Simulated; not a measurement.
# RbIO3: a trial structure relaxed, part 3 of 3

Aim: relax RbIO3 from this start, hexagonal perovskite (2H) type (P6_3/mmc, No. 194), and see where it ends.

DFT PBEsol, scalar-relativistic, plane waves, PAW. Earlier steps stand in the parts before.

## 4. Full relaxation

File input.yaml:

```yaml
crystal:
  lattice:
    - [6.3161608762, 0.0, 0.0]
    - [-3.1580804381, 5.4699557732, 0.0]
    - [0.0, 0.0, 5.759189582]
  atoms:
    - { symbol: Rb, position: [0.3333333333, 0.6666666667, 0.75] }
    - { symbol: Rb, position: [0.6666666667, 0.3333333333, 0.25] }
    - { symbol: I, position: [0.0, 0.0, 0.5] }
    - { symbol: I, position: [0.0, 0.0, 0.0] }
    - { symbol: O, position: [0.1453518043, 0.2907036086, 0.25] }
    - { symbol: O, position: [0.8546481957, 0.1453518043, 0.75] }
    - { symbol: O, position: [0.8546481957, 0.7092963914, 0.75] }
    - { symbol: O, position: [0.1453518043, 0.8546481957, 0.25] }
    - { symbol: O, position: [0.7092963914, 0.8546481957, 0.25] }
    - { symbol: O, position: [0.2907036086, 0.1453518043, 0.75] }
basis:
  ecutwfc: 420
kpoints:
  mp_grid: { grid: [6, 6, 6] }
hamiltonian:
  xc: pbesol
scf:
  occupations: { method: gaussian, width: 0.02 }
output:
  forces: true
  stress: true
  eigenvalues: true
  write_density: true
  write_potential: true
  elf: true
  volumetric_format: npy
relax:
  adjacent_minimum: "off"
  f_tol: 0.01
  max_steps: 80
  cell: { stress_tol: 0.05 }
```

The run is started by

```
> dft run input.yaml --threads 1 --pin off --max-ram 2560MiB --backend cpu --events-out ev --progress --plain --runs-dir out
```

The program printed:

```text
Warning: RAYON_NUM_THREADS=1 ignored (pool sized by the plan → 1); use --threads N
[... 8 set-up lines as earlier in the session ...]
Crystal: 10 atoms, lattice volume = 198.975 Å³
Basis set: ecut = 420 eV, 3895 PW (Γ), exchange–correlation on 90×90×80 points (8 copies of the dense FFT grid, shifted against one another)
Bands: 54, of which v1, the nominal top of the filled ones, is band 44 counted from 1 (43 counted from 0)
[... 1 set-up line as earlier in the session ...]
Space group: P63/mmc (ITA 194), of the structure as read, at distance tolerance 5.8e-5 Å
k-points: 28 of 216
[... 13 set-up lines as earlier in the session ...]
SCF iter   1: F=—  HF=-24654.189035 eV  |F-HF|=—  |Δ(HF+E_count)|=         —  Δρ=1.13e-2  dr2=9.36e-2  ethr=1.77e-3  ⟨swp⟩=9.0  Hψ=7937  notcnv=0  defer=10
preconditioner: auto → Resta (q_TF=auto, 2.381 Å⁻¹)  ε∞=3.9  [insulator: Δε(μ)=1.788 eV  Ē_g=12.389 eV  σ=0.020 eV  W_gap=1.00  n_scr=46 (ndim 8)  ℏωp=21.1 eV  f_vac=0.157  D(μ)=0.00/eV (n_scr^D=0)  ε∞_Penn≈3.9]
SCF iter   2: F=—  HF=-24654.167148 eV  |F-HF|=—  |Δ(HF+E_count)|=   2.19e-2  Δρ=5.17e-3  dr2=1.98e-2  ethr=1.06e-4  ⟨swp⟩=3.0  Hψ=2342  notcnv=0  defer=110
SCF iter   3: F=—  HF=-24654.163251 eV  |F-HF|=—  |Δ(HF+E_count)|=   3.90e-3  Δρ=1.94e-3  dr2=4.41e-3  ethr=2.25e-5  ⟨swp⟩=2.7  Hψ=2201  notcnv=0  defer=110
SCF iter   4: F=—  HF=-24654.162433 eV  |F-HF|=—  |Δ(HF+E_count)|=   8.18e-4  Δρ=2.93e-4  dr2=1.12e-4  ethr=5.01e-6  ⟨swp⟩=2.2  Hψ=2290  notcnv=0  defer=110
SCF iter   5: F=—  HF=-24654.162521 eV  |F-HF|=—  |Δ(HF+E_count)|=   8.79e-5  Δρ=7.29e-5  dr2=8.47e-6  ethr=1.27e-7  ⟨swp⟩=2.0  Hψ=2634  notcnv=0  defer=110
SCF iter   6: F=—  HF=-24654.162286 eV  |F-HF|=—  |Δ(HF+E_count)|=   2.35e-4  Δρ=1.87e-5  dr2=1.05e-6  ethr=9.63e-9  ⟨swp⟩=2.0  Hψ=2634  notcnv=0  defer=110
SCF iter   7: F=-24654.162288 eV  HF=-24654.162288 eV  |F-HF|=8.68e-8  |Δ(HF+E_count)|=   1.29e-6  Δρ=4.98e-6  dr2=6.16e-8  ethr=1.14e-10  ⟨swp⟩=17.8  Hψ=13802  notcnv=0
SCF 1 converged in 7 iterations: F = -24654.162288 eV  dr2 = 6.16e-8
relax step   1: F+E_penalty+E_count = -24654.16228761 eV  Δ(F+E_penalty+E_count) = +0.000e0 eV  max|allowed force component| = 2.342e-3 eV/Å  Δτ_max = 0.0000 Å  P = +0.094 GPa  Ω = 198.975 Å³  (7 SCF iters, dr2 threshold 1.00e-7 eV, accepted)
Crystal: 10 atoms, lattice volume = 199.869 Å³
Basis set: ecut = 420 eV, 3919 PW (Γ), exchange–correlation on 90×90×80 points (8 copies of the dense FFT grid, shifted against one another)
[... 2 set-up lines as earlier in the session ...]
iter 1 solved again at ethr=4.33e-7 eV; its pass at ethr=3.10e-3 eV (dr2=3.81e-4 eV) is discarded
SCF iter   1: F=—  HF=-24654.160661 eV  |F-HF|=—  |Δ(HF+E_count)|=         —  Δρ=4.01e-4  dr2=3.69e-4  ethr=4.33e-7  ⟨swp⟩=2.9  Hψ=6529  notcnv=0
preconditioner: auto → Resta (q_TF=auto, 2.380 Å⁻¹)  ε∞=3.9  [insulator: Δε(μ)=1.758 eV  Ē_g=12.401 eV  σ=0.020 eV  W_gap=1.00  n_scr=46 (ndim 8)  ℏωp=21.0 eV  f_vac=0.160  D(μ)=0.00/eV (n_scr^D=0)  ε∞_Penn≈3.9]
SCF iter   2: F=—  HF=-24654.160576 eV  |F-HF|=—  |Δ(HF+E_count)|=   8.53e-5  Δρ=1.96e-4  dr2=1.13e-4  ethr=4.20e-7  ⟨swp⟩=2.1  Hψ=1808  notcnv=0
SCF iter   3: F=—  HF=-24654.160548 eV  |F-HF|=—  |Δ(HF+E_count)|=   2.83e-5  Δρ=8.42e-5  dr2=1.57e-5  ethr=1.28e-7  ⟨swp⟩=2.0  Hψ=2026  notcnv=0
SCF iter   4: F=—  HF=-24654.160300 eV  |F-HF|=—  |Δ(HF+E_count)|=   2.48e-4  Δρ=3.44e-5  dr2=2.34e-6  ethr=1.78e-8  ⟨swp⟩=2.0  Hψ=2154  notcnv=0
SCF iter   5: F=—  HF=-24654.160300 eV  |F-HF|=—  |Δ(HF+E_count)|=   2.50e-7  Δρ=7.71e-6  dr2=1.38e-7  ethr=2.65e-9  ⟨swp⟩=2.5  Hψ=2473  notcnv=0
SCF iter   6: F=-24654.160300 eV  HF=-24654.160300 eV  |F-HF|=7.45e-9  |Δ(HF+E_count)|=   3.20e-8  Δρ=1.66e-6  dr2=5.02e-9  ethr=3.71e-11  ⟨swp⟩=13.6  Hψ=11965  notcnv=0
SCF 2 converged in 6 iterations: F = -24654.160300 eV  dr2 = 5.02e-9
relax step   2: F+E_penalty+E_count = -24654.16030002 eV  Δ(F+E_penalty+E_count) = +1.988e-3 eV  max|allowed force component| = 9.152e-3 eV/Å  Δτ_max = 0.0039 Å  P = -0.019 GPa  Ω = 199.869 Å³  energy of the carried Pulay correction = -2.144e-3 eV  (6 SCF iters, dr2 threshold 3.27e-8 eV, accepted)
Crystal: 10 atoms, lattice volume = 199.737 Å³
iter 1 solved again at ethr=1.53e-8 eV; its pass at ethr=3.10e-3 eV (dr2=1.35e-5 eV) is discarded
SCF iter   1: F=—  HF=-24654.160759 eV  |F-HF|=—  |Δ(HF+E_count)|=         —  Δρ=1.13e-4  dr2=1.49e-5  ethr=1.53e-8  ⟨swp⟩=3.0  Hψ=7006  notcnv=0
preconditioner: auto → Resta (q_TF=auto, 2.380 Å⁻¹)  ε∞=3.9  [insulator: Δε(μ)=1.763 eV  Ē_g=12.403 eV  σ=0.020 eV  W_gap=1.00  n_scr=46 (ndim 8)  ℏωp=21.0 eV  f_vac=0.160  D(μ)=0.00/eV (n_scr^D=0)  ε∞_Penn≈3.9]
SCF iter   2: F=—  HF=-24654.160656 eV  |F-HF|=—  |Δ(HF+E_count)|=   1.03e-4  Δρ=5.31e-5  dr2=4.24e-6  ethr=1.53e-8  ⟨swp⟩=2.0  Hψ=1881  notcnv=0
SCF iter   3: F=—  HF=-24654.160656 eV  |F-HF|=—  |Δ(HF+E_count)|=   7.63e-7  Δρ=2.46e-5  dr2=1.12e-6  ethr=4.81e-9  ⟨swp⟩=2.2  Hψ=2161  notcnv=0
SCF iter   4: F=—  HF=-24654.160655 eV  |F-HF|=—  |Δ(HF+E_count)|=   2.54e-7  Δρ=5.70e-6  dr2=5.80e-8  ethr=1.27e-9  ⟨swp⟩=2.1  Hψ=2175  notcnv=0
SCF iter   5: F=-24654.160655 eV  HF=-24654.160655 eV  |F-HF|=1.49e-9  |Δ(HF+E_count)|=   5.85e-9  Δρ=9.31e-7  dr2=2.24e-9  ethr=3.65e-11  ⟨swp⟩=12.0  Hψ=11213  notcnv=0
SCF 3 converged in 5 iterations: F = -24654.160655 eV  dr2 = 2.24e-9
relax step   3: F+E_penalty+E_count = -24654.16065538 eV  Δ(F+E_penalty+E_count) = -3.554e-4 eV  max|allowed force component| = 1.325e-4 eV/Å  Δτ_max = 0.0009 Å  P = +0.001 GPa  Ω = 199.737 Å³  energy of the carried Pulay correction = -1.860e-3 eV  (5 SCF iters, dr2 threshold 3.22e-8 eV, accepted)
Initial wavefunctions: pseudopotential atomic-orbital guess (no wavefunctions were taken with the density)
iter 1 solved again at ethr=4.24e-7 eV; its pass at ethr=3.10e-3 eV (dr2=3.73e-4 eV) is discarded
SCF iter   1: F=—  HF=-24654.162001 eV  |F-HF|=—  |Δ(HF+E_count)|=         —  Δρ=1.43e-4  dr2=1.22e-6  ethr=4.24e-7  ⟨swp⟩=4.5  Hψ=12291  notcnv=0
SCF iter   2: F=—  HF=-24654.162529 eV  |F-HF|=—  |Δ(HF+E_count)|=   5.28e-4  Δρ=7.21e-5  dr2=3.52e-7  ethr=1.39e-9  ⟨swp⟩=2.8  Hψ=2891  notcnv=0
SCF iter   3: F=—  HF=-24654.162751 eV  |F-HF|=—  |Δ(HF+E_count)|=   2.23e-4  Δρ=2.53e-5  dr2=5.53e-8  ethr=4.00e-10  ⟨swp⟩=2.0  Hψ=2240  notcnv=0
SCF iter   4: F=—  HF=-24654.162781 eV  |F-HF|=—  |Δ(HF+E_count)|=   3.02e-5  Δρ=1.44e-6  dr2=1.96e-9  ethr=6.29e-11  ⟨swp⟩=2.0  Hψ=2314  notcnv=0
SCF iter   5: F=—  HF=-24654.162782 eV  |F-HF|=—  |Δ(HF+E_count)|=   8.07e-8  Δρ=3.27e-7  dr2=4.18e-10  ethr=2.23e-12  ⟨swp⟩=2.0  Hψ=2241  notcnv=0
SCF iter   6: F=-24654.162782 eV  HF=-24654.162782 eV  |F-HF|=2.55e-11  |Δ(HF+E_count)|=  4.73e-10  Δρ=6.64e-8  dr2=1.39e-11  ethr=1.00e-12  ⟨swp⟩=9.6  Hψ=9352  notcnv=0
SCF 4 converged in 6 iterations: F = -24654.162782 eV  dr2 = 1.39e-11
relax step   4: F+E_penalty+E_count = -24654.16278158 eV  Δ(F+E_penalty+E_count) = -2.126e-3 eV  max|allowed force component| = 1.649e-5 eV/Å  Δτ_max = 0.0000 Å  P = +0.017 GPa  Ω = 199.737 Å³  stress off target by 1.81e-2 GPa  SCF on the basis re-selected at this cell (its energy is not comparable with the rows above)  (6 SCF iters)
basis re-selected at this cell: Δ(F+E_penalty+E_count) = -2.126e-3 eV, ΔP = +0.016 GPa vs the last step (what re-selecting the basis moved, of the pressure what is left beyond the Pulay correction that the steps carried, after the strain that the cell walked since its last selection, with what the two solves' SCF thresholds leave and, on support functions, any second-order correction that the steps lacked; it is no measure of the basis error at this ecutwfc). This SCF's stress stands 1.81e-2 GPa from its target on what of the cell is left free (relax.cell.stress_tol is 5.00e-2 GPa) and its largest allowed force component is 1.65e-5 eV/Å (relax.f_tol is 1.00e-2 eV/Å): within both
SCF converged after 6 iterations
Free energy (F): -24654.162782 eV
Harris-Foulkes:  -24654.162782 eV  (|F-HF|=2.55e-11)
Internal energy: -24654.162782 eV  (E = F + TS)
E sigma→0 (E₀):  -24654.162782 eV
Fermi energy:    6.352061 eV
--- Per-component energies (eV) ---
  E_band       = -1076.379909
  E_kinetic    = 1809.682697
  E_local      = -9440.359453  (includes V_loc(G=0)·N_el)
  E_nonlocal   = 450.369242
  E_hartree    = 4144.928953
  E_xc         = -954.443115
  E_vxc        = -1095.245790  (∫ρ·V_xc dr)
  E_paw        = -15505.070034  (= ΣΔE_a)
  E_vpaw       = -1090.698977  (= ΣTr[D̂ρ^β])
  E_aug_tail   = 0.014145  (compensation charges beyond the density's cutoff)
  E_ewald      = -5160.568570
  E_core_change = 1.283353  (= ΣΔE_core)
  E_smearing   = -0.000000  (= −TS)
  E_closure    = -0.000000  (closes the sum)
  Σ components = -24654.162782   (vs F -24654.162782, Δ=0.00e0)
--- Forces (eV/Å), atoms counted from 1 ---
  atom   1  Rb    -0.00000000    -0.00000000     0.00000000
  atom   2  Rb    -0.00000000     0.00000000    -0.00000000
  atom   3  I     -0.00000000    -0.00000000     0.00000000
  atom   4  I     -0.00000000     0.00000000     0.00000000
  atom   5  O     -0.00000000     0.00001649    -0.00000000
  atom   6  O     -0.00001428     0.00000824    -0.00000000
  atom   7  O      0.00000000    -0.00001649     0.00000000
  atom   8  O      0.00001428    -0.00000824     0.00000000
  atom   9  O     -0.00001428    -0.00000824    -0.00000000
  atom  10  O      0.00001428     0.00000824     0.00000000
  max |Σ_I F_I| component: 1.50e-17 eV/Å
--- Stress (GPa, compression-positive) ---
        0.018117       0.000000      -0.000000
        0.000000       0.018117       0.000000
       -0.000000       0.000000       0.015528
  P = ⅓ Tr σ = 0.0173 GPa (0.173 kbar)
--- Band table (eV; the first three rows and the last of 28) ---
  k-point 0: bands = ["-42.3608", "-42.2815", "-42.2815", "-42.2571", "-42.2531", "-42.2531", "-42.2450", "-42.2450", "-42.2368", "-42.2368", "-20.0885", "-20.0725", "-15.1611", "-12.9650", "-12.1311", "-12.1311", "-11.4922", "-11.4922", "-8.9799", "-6.0262", "-4.2906", "-4.2906", "-4.2395", "-4.1947", "-4.1947", "-4.1499", "-1.9887", "-1.0612", "-1.0612", "0.6134", "0.6134", "1.1481", "2.2822", "2.2822", "2.7123", "2.7123", "3.6633", "3.6633", "3.7740", "3.7740", "3.9610", "4.0828", "4.3921", "5.2399", "7.4138", "7.4138", "8.9019", "9.0925", "9.0925", "10.0614", "10.5443", "11.9296", "11.9296", "12.7968"]
  k-point 1: bands = ["-42.3539", "-42.2794", "-42.2794", "-42.2641", "-42.2546", "-42.2546", "-42.2447", "-42.2447", "-42.2378", "-42.2378", "-20.0873", "-20.0734", "-15.0645", "-13.2185", "-12.0914", "-12.0914", "-11.5385", "-11.5385", "-8.6412", "-6.1362", "-4.2900", "-4.2900", "-4.2503", "-4.2047", "-4.2047", "-4.1547", "-1.8812", "-0.9552", "-0.9552", "0.4663", "0.4663", "0.6557", "2.3463", "2.3463", "2.7608", "2.7608", "3.6785", "3.6785", "3.7522", "3.7522", "3.9881", "4.3614", "4.4834", "5.2479", "7.3892", "7.3892", "8.9126", "8.9126", "8.9427", "9.4032", "11.0944", "12.1504", "12.1504", "12.8025"]
  k-point 2: bands = ["-42.3350", "-42.2831", "-42.2737", "-42.2737", "-42.2590", "-42.2590", "-42.2437", "-42.2437", "-42.2400", "-42.2400", "-20.0841", "-20.0761", "-14.7806", "-13.7657", "-11.9809", "-11.9809", "-11.6621", "-11.6621", "-7.8802", "-6.4802", "-4.2822", "-4.2822", "-4.2578", "-4.2305", "-4.2305", "-4.1818", "-1.5653", "-0.6716", "-0.6716", "-0.2456", "0.1206", "0.1206", "2.5178", "2.5178", "2.8035", "2.8035", "3.6853", "3.6853", "3.7046", "3.7046", "4.0637", "4.2790", "5.0671", "5.2834", "7.4857", "7.4857", "8.4395", "8.4395", "8.8910", "8.9671", "11.5033", "12.2466", "12.6172", "12.6172"]
  k-point 27: bands = ["-42.3091", "-42.3091", "-42.2661", "-42.2661", "-42.2661", "-42.2661", "-42.2421", "-42.2421", "-42.2421", "-42.2421", "-20.0784", "-20.0784", "-14.3270", "-14.3270", "-11.8670", "-11.8670", "-11.8232", "-11.8232", "-7.0506", "-7.0506", "-4.2431", "-4.2431", "-4.1672", "-4.1672", "-4.1478", "-4.1478", "-0.9346", "-0.9346", "-0.3954", "-0.3954", "-0.3659", "-0.3659", "2.5789", "2.5789", "2.7495", "2.7495", "3.3016", "3.3016", "3.4805", "3.4805", "3.9632", "3.9632", "5.4704", "5.4704", "7.9728", "7.9728", "8.0385", "8.0385", "9.6797", "9.6797", "11.9933", "11.9933", "12.7737", "12.7737"]
--- Relaxed structure (3 steps of the walk, 3 accepted, 1 SCFs on fresh bases) ---
  F+E_penalty+E_count = -24654.16278158 eV   max|allowed force component| = 1.649e-5 eV/Å   (the final SCF, on the basis selected at the relaxed cell)
  cell:  # Å, volume = 199.7372 Å³
    - [6.32678978475414, 2.222574196970515e-33, -2.505210418818737e-19]
    - [-3.16339489237707, 5.479160678000966, 1.2526052094093648e-19]
    - [-2.2842961139759318e-19, -3.799843690043849e-34, 5.761843017344356]
  atoms:
    - { symbol: Rb, position: [0.33333333333333326, 0.6666666666666665, 0.7500000000000001] }
    - { symbol: Rb, position: [0.6666666666666666, 0.33333333333333326, 0.25] }
    - { symbol: I, position: [1.752129664990131e-21, 6.937364324404292e-21, 0.5] }
    - { symbol: I, position: [1.752129664990133e-21, 6.93736432440429e-21, -4.26720951121336e-36] }
    - { symbol: O, position: [0.1450816576551146, 0.2901633153102292, 0.25] }
    - { symbol: O, position: [0.8549183423448853, 0.1450816576551146, 0.7500000000000001] }
    - { symbol: O, position: [0.8549183423448854, 0.7098366846897708, 0.7500000000000001] }
    - { symbol: O, position: [0.1450816576551146, 0.8549183423448853, 0.25] }
    - { symbol: O, position: [0.7098366846897708, 0.8549183423448853, 0.25] }
    - { symbol: O, position: [0.2901633153102292, 0.1450816576551146, 0.7500000000000001] }
```

It took 85 s on 1 thread of Arm Neoverse V1, shared host; peak memory 0.56 GiB.

The steps of the relaxation:

```
step  E - E(step 1) (eV/cell)  largest force component (eV/Å)  pressure (GPa)  volume (Å³)
   1                   0.0000                          0.0023            0.09       198.97
   2                   0.0020                          0.0092           -0.02       199.87
   3                   0.0016                          0.0001            0.00       199.74
   4                  -0.0005                          0.0000            0.02       199.74
```

Step 1 is the start. Step 4 repeats the geometry before it on a plane-wave basis chosen anew for that cell, so its energy need not be comparable with the rows above.

|  | before | after | change |
| --- | --- | --- | --- |
| a (Å) | 6.316 | 6.327 | +0.2 % |
| b (Å) | 6.316 | 6.327 | +0.2 % |
| c (Å) | 5.759 | 5.762 | 0.0 % |
| volume (Å³/atom) | 19.90 | 19.97 | +0.4 % |
| shortest distance (Å) | 2.145 | 2.145 | 0.0 % |
| space group (0.01 Å) | P6_3/mmc | P6_3/mmc | same |

The run keeps the 24 symmetry operations of the start, so it could not have lowered the symmetry.

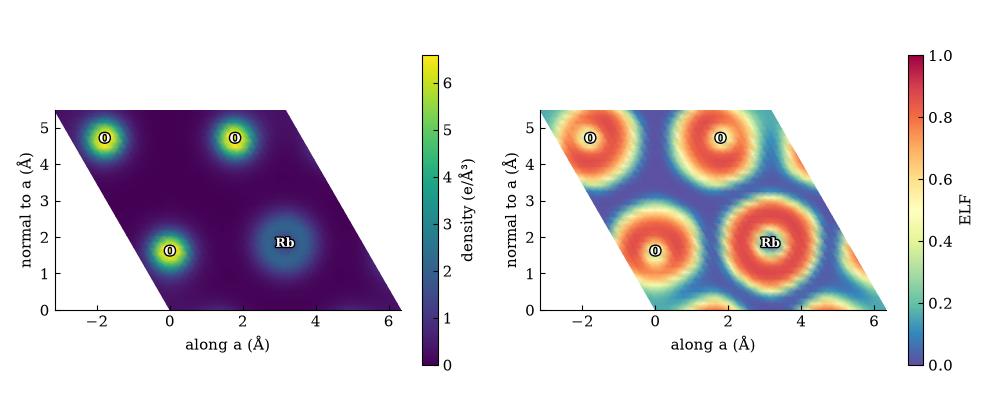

Density (left) and ELF (right) in a lattice plane of the grid's cell (edges 6.33 and 6.33 Å, at 0.250 of the third edge), which holds Rb and O. Only atoms in the plane are labelled. Both are smooth fields of the valence electrons: close to the nuclei they are not physical.

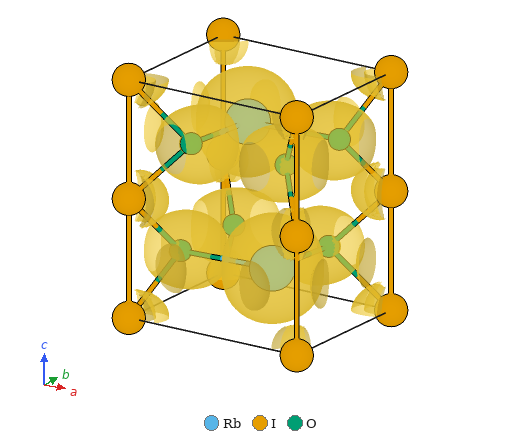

Surface of ELF = 0.55, drawn in one cell.

Maxima of ELF outside the ion cores: 0.87 beside O, off the lines to its neighbours, 0.6 Å from O; 0.61 in the shell around I, 0.8 Å from I; 0.60 beside I, off the lines to its neighbours, 0.8 Å from I.

## 5. A further run, with the input changed

File input.yaml:

```yaml
crystal:
  lattice:
    - [6.3267897848, 0.0, 0.0]
    - [-3.1633948924, 5.479160678, 0.0]
    - [0.0, 0.0, 5.7618430173]
  atoms:
    - { symbol: Rb, position: [0.3333333333, 0.6666666667, 0.75] }
    - { symbol: Rb, position: [0.6666666667, 0.3333333333, 0.25] }
    - { symbol: I, position: [0.0, 0.0, 0.5] }
    - { symbol: I, position: [0.0, 0.0, 0.0] }
    - { symbol: O, position: [0.1450816577, 0.2901633153, 0.25] }
    - { symbol: O, position: [0.8549183423, 0.1450816577, 0.75] }
    - { symbol: O, position: [0.8549183423, 0.7098366847, 0.75] }
    - { symbol: O, position: [0.1450816577, 0.8549183423, 0.25] }
    - { symbol: O, position: [0.7098366847, 0.8549183423, 0.25] }
    - { symbol: O, position: [0.2901633153, 0.1450816577, 0.75] }
basis:
  ecutwfc: 420
kpoints:
  mp_grid: { grid: [6, 6, 6], shift: [0.5, 0.5, 0.5] }
hamiltonian:
  xc: pbesol
scf:
  occupations: { method: gaussian, width: 0.02 }
output:
  forces: true
  eigenvalues: true
  stress: true
total_charge: 1
```

The run is started by

```
> dft run input.yaml --threads 1 --pin off --max-ram 2560MiB --backend cpu --events-out ev --progress --plain --runs-dir out
```

The program printed, cut to the lines that bear on the results:

```text
Warning: crystal.symmetry: narrowed to the stabiliser of the k-point mesh — unitary ops 24 → 8; excluded 16 operations that carry a point of the 6×6×6 mesh (shift [0.5, 0.5, 0.5]) off the mesh (the run samples exactly the mesh kpoints.mp_grid names, as under crystal.symmetry.detect: [...]
Warning: RAYON_NUM_THREADS=1 ignored (pool sized by the plan → 1); use --threads N
[...]
[... 3 set-up lines as earlier in the session ...]
[...]
  atom   2  Rb    -0.00013738     0.00007932     0.00000000
  atom   3  I     -0.00000000     0.00000000     0.00000000
  atom   4  I     -0.00000000     0.00000000     0.00000000
  atom   5  O      0.00006227    -0.88119661     0.00000000
  atom   6  O      0.76323936    -0.44065645    -0.00000000
  atom   7  O     -0.00006227     0.88119661    -0.00000000
  atom   8  O     -0.76323936     0.44065645     0.00000000
[...]
--- Stress (GPa, compression-positive) ---
       -1.014718      -0.000754       0.000000
       -0.000754      -1.015588      -0.000000
        0.000000      -0.000000      -2.734316
  P = ⅓ Tr σ = -1.5882 GPa (-15.882 kbar)
--- Band table (eV; the first three rows and the last of 36) ---
[...]
```

Wall time 28 s (1 thread of Arm Neoverse V1, shared host); peak memory 0.58 GiB.

## 6. Checking the result

The run converged and reported no error, with warnings (symmetry narrowed by mesh). Its log warns: «crystal.symmetry: narrowed to the stabiliser of the k-point mesh — unitary ops 24 → 8; excluded 16 operations that carry a point of the 6×6×6 mesh (shift [0.5, 0.5 ...»

The suspect setting: total_charge is 1. With this charge the calculation describes a differently charged system.

To undo it: delete total_charge (the default then holds).

```
    run     ending   energy change  pressure (GPa)  gap (eV)  force (eV/Å)  cycles  time
 step 4  converged               -             0.0      1.76          0.00       -  85 s
altered  converged  not comparable            -1.6      0.00          0.88      10  28 s
```

Total energies don't compare across a change of charge; the pressure goes from 0.0 to -1.6 GPa, the Fermi level moves into a band, so no gap parts filled from empty levels (it was 1.76 eV) and the largest force goes from 0.00 to 0.88 eV/Å. The k-point mesh changed too.

## 7. Results

The summary covers parts 1 to 3. Changes of volume or cell count from the first structure of part 1.

Formation energies count from the elements, computed with the same settings in runs not shown here.

| quantity | value |
| --- | --- |
| cell | a = 6.327 Å, b = 6.327 Å, c = 5.762 Å, α = 90.00°, β = 90.00°, γ = 120.00° |
| space group | P6_3/mmc (No. 194) |
| volume | 19.97 Å³/atom |
| gap on the mesh | 1.76 eV |
| formation energy from the elements | -0.590 eV/atom |

In words: The space group stayed P6_3/mmc, and from the first guess the volume went from 18.63 to 19.97 Å³/atom. With -0.59 eV/atom it lies under the elements, which doesn't yet make it stable against other compounds of them. Spin-orbit coupling is left out, which matters for the bands of I.

These are semilocal Kohn-Sham gaps, which aren't the measured quantity. Such gaps usually fall short of the measured ones; spin-orbit coupling, left out here, narrows gaps with I, so the two errors partly cancel.
